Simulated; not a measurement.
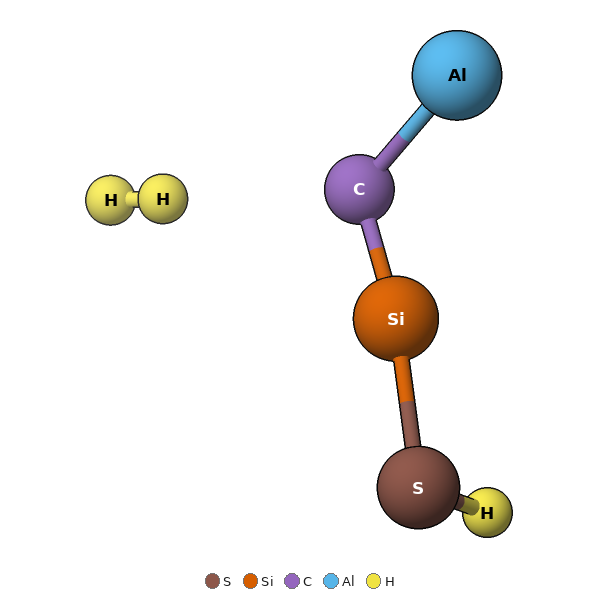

Computed geometry: PBE0-D4/def2-TZVP optimisation. No frequency run is at hand to confirm it as a minimum. Level of theory: RKS PBE0-D4/def2-TZVP.

Q: Estimate the dispersion correction.

A: −17.3 kJ/mol.

Q: Estimate the dipole moment.

A: 3.91 D.

The PBE0-D4/def2-TZVP run behind this (7 atoms in its input) needed 3 min (wall time) on 2 threads of Arm Neoverse V1. The host was shared with other jobs. The program was a development build.
